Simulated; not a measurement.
A series of calculations on C4H9N3

Part 1: Relaxation

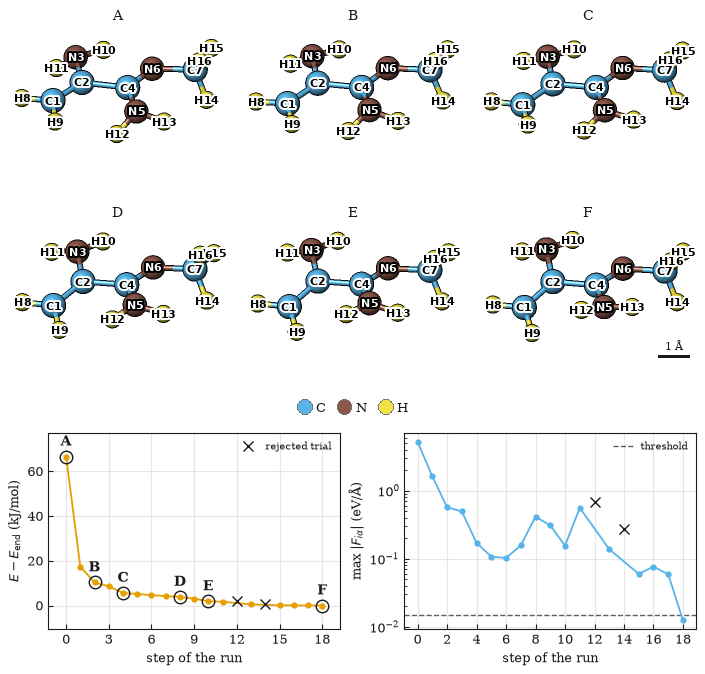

Frames of a relaxation of C4H9N3, marked on the history of the run. A ball-and-stick model, seen from a free direction.

The run was meant to prepare an end point of a later path (torsion) calculation, from a guessed geometry; whether the relaxed structure still is that end point isn't judged here.

Level of theory: RKS B3LYP/def2-SVP. Set-up: no spin polarisation; force threshold 0.015 eV/Å; at most 40 steps.

> What happens along the run?

H12 moves most after the best rigid fit: 0.86 Å. By element the largest moves are H 0.86 Å, C 0.38 Å, N 0.22 Å. Among the contacts that change: C1–C2 1.274 → 1.354 Å, C2–C4 1.575 → 1.505 Å, C4–N6 1.229 → 1.285 Å, C4–N5 1.419 → 1.375 Å. Among the angles between lasting bonds that change: H8–C1–H9 110.7° → 117.3°, H10–N3–H11 109.0° → 115.5°, H12–N5–H13 110.1° → 116.0°. The energy falls by 66.6 kJ/mol in 16 accepted moves (18 points after the start). Largest force component: 5.2 eV/Å at the start, 0.012 eV/Å at the end. The line search rejected the trial steps at points 12, 14 of the run, counted from 0. Cost: 65 s on 2 threads of AMD EPYC 9R14 (Zen 4), with other jobs on the host, peak memory 0.43 GiB. From step 0 to 2: H atoms move most (0.16 Å), energy −56.3 kJ/mol. From step 2 to 4: H11 moves most (0.12 Å), energy −4.71 kJ/mol. From step 4 to 8: H atoms move most (0.36 Å), energy −1.77 kJ/mol. From step 8 to 10: H12 moves most (0.19 Å), energy −1.99 kJ/mol. From step 10 to 18: H13 moves most (0.22 Å), energy −1.87 kJ/mol.

```tsv
step	E − E(0), kJ/mol	largest force component, eV/Å	note
0	0.00	5.2304	
1	-49.26	1.6177	
2	-56.26	0.5702	
3	-58.02	0.4936	
4	-60.97	0.1709	
5	-61.45	0.1073	
6	-61.96	0.1024	
7	-62.38	0.1566	
8	-62.74	0.4136	
9	-63.56	0.3082	
10	-64.72	0.1555	
11	-64.91	0.5588	
12	-64.73	0.6742	rejected
13	-66.11	0.1378	
14	-66.09	0.2736	rejected
15	-66.49	0.0598	
16	-66.54	0.0766	
17	-66.56	0.0589	
18	-66.59	0.0124
```

Part 2: Relaxation

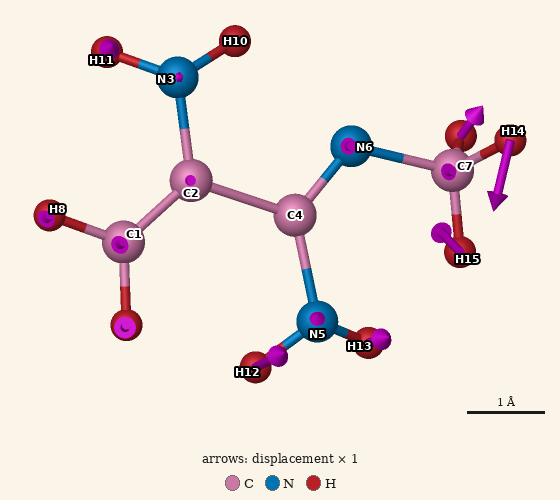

This is a relaxation of C$_{4}$H$_{9}$N$_{3}$. The starting structure is drawn; purple arrows show the displacements, at their true length. The two geometries are superimposed by the best rigid fit.

Style: ball-and-stick. Shown at a tilt.

The run was meant to prepare an end point of a later path (torsion) calculation, from a guessed geometry; whether the relaxed structure still is that end point isn't judged here.

Theory: RKS B3LYP/def2-SVP. (no spin polarisation; force threshold 0.015 eV/Å; at most 40 steps)

Atoms of which element are displaced furthest, and by how much?

Answer. Hydrogen: up to 1.09 Å, against 0.30 Å for carbon.

What did the optimiser do to the structure, and how much energy did it gain?

Answer. Over 21 accepted moves (25 points after the start) the energy falls by 0.767 eV. The largest force component goes from 5.2 to 0.011 eV/Å. The line search rejected the trial steps at points 10, 16, 21, 23 of the run, counted from 0. The atom that moves furthest after the best rigid fit is an H atom (1.09 Å). By element the largest moves are H 1.09 Å, C 0.30 Å, N 0.25 Å. Some distances before and after: C–C 1.274 → 1.353 Å, C–C 1.575 → 1.505 Å, C–N 1.229 → 1.285 Å, C–N 1.419 → 1.375 Å. Among the angles between lasting bonds that change: H–C–H 110.7° → 117.4°, H–N–H 109.0° → 115.4°, C–C–H 127.2° → 121.3°. Among other motions, groups turn about C–N by about 60°.

Part 3: Path

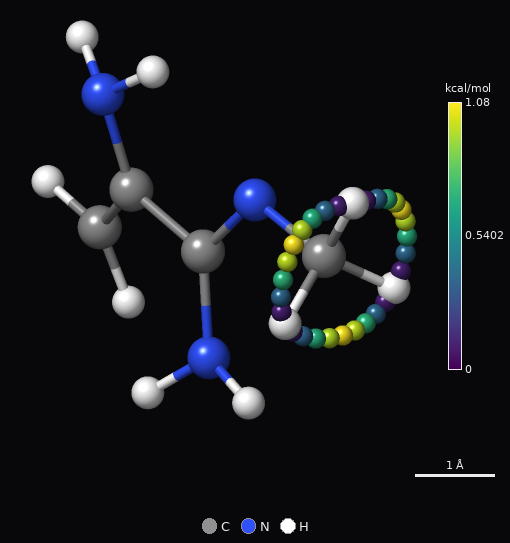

NEB run on C₄H₉N₃. Images are numbered from 0 (start) to 10 (end). The start is drawn whole; smaller spheres mark the moving atoms (H) in the later images, joined by lines and coloured by the energy of the image relative to the start. The picture is a ball-and-stick view, seen from a free direction.

Method: RKS B3LYP/def2-SVP.

The input:
```yaml
crystal:
  periodic: [false, false, false]
  atoms:
    - { symbol: C, position_ang: [-1.912402, 1.177792, 0.84798] }
    - { symbol: C, position_ang: [-0.783038, 0.444847, 0.986987] }
    - { symbol: "N", position_ang: [-0.214952, 0.063045, 2.183464] }
    - { symbol: C, position_ang: [-0.009667, -0.061933, -0.200988] }
    - { symbol: "N", position_ang: [-0.686735, -0.118805, -1.396019] }
    - { symbol: "N", position_ang: [1.224765, -0.367384, -0.017532] }
    - { symbol: C, position_ang: [2.000004, -0.863282, -1.127201] }
    - { symbol: H, position_ang: [-2.462056, 1.540692, 1.71982] }
    - { symbol: H, position_ang: [-2.276927, 1.477595, -0.133752] }
    - { symbol: H, position_ang: [0.760393, -0.210248, 2.068143] }
    - { symbol: H, position_ang: [-0.411616, 0.648368, 2.986458] }
    - { symbol: H, position_ang: [-1.696598, -0.178161, -1.366274] }
    - { symbol: H, position_ang: [-0.239766, -0.56399, -2.186632] }
    - { symbol: H, position_ang: [2.193904, -0.078601, -1.886755] }
    - { symbol: H, position_ang: [2.979383, -1.222145, -0.77611] }
    - { symbol: H, position_ang: [1.512308, -1.710289, -1.657589] }
basis:
  gaussian: { orbitals: def2-SVP }
hamiltonian:
  xc: b3lyp
neb:
  order_check: false
  images: 9
  f_tol: 0.05
  max_iterations: 60
  initial_path: idpp
  final_atoms:
    - { symbol: C, position_ang: [-1.85591676, 1.25834726, 0.85603884] }
    - { symbol: C, position_ang: [-0.79022514, 0.43417633, 0.98606688] }
    - { symbol: "N", position_ang: [-0.3058673, -0.07315471, 2.17268479] }
    - { symbol: C, position_ang: [-0.00540112, -0.0470002, -0.2050458] }
    - { symbol: "N", position_ang: [-0.63510806, 0.02492202, -1.42518265] }
    - { symbol: "N", position_ang: [1.19638543, -0.45127644, 0.00180021] }
    - { symbol: C, position_ang: [1.98127948, -0.92739298, -1.10961901] }
    - { symbol: H, position_ang: [-2.41762677, 1.60018741, 1.72863495] }
    - { symbol: H, position_ang: [-2.15030846, 1.65277604, -0.11547207] }
    - { symbol: H, position_ang: [0.65223866, -0.40749175, 2.07670866] }
    - { symbol: H, position_ang: [-0.4949885, 0.46868958, 3.00762354] }
    - { symbol: H, position_ang: [-1.64677063, 0.03313969, -1.43490418] }
    - { symbol: H, position_ang: [-0.18842048, -0.40031732, -2.22691404] }
    - { symbol: H, position_ang: [1.45791265, -1.69793472, -1.71704672] }
    - { symbol: H, position_ang: [2.26315496, -0.1094657, -1.80358308] }
    - { symbol: H, position_ang: [2.91666202, -1.38070351, -0.74779031] }
```

Run as
```bash
dft run input.yaml --threads 2 --pin off --max-ram 3072MiB --backend cpu --events-out ev --progress --plain --runs-dir out
```

**Describe the path and its energy.**

The motion is a rotation about the C–N bond by about 120°. No bond forms or breaks between the ends. Bond angles that change up to the highest image, for instance: N–C–H 112.2° → 116.5°, C–N–C 119.2° → 122.7°. The barrier is about 1.08 kcal/mol in both directions, with image 5 at the top; the ends have the same energy. The band is converged.
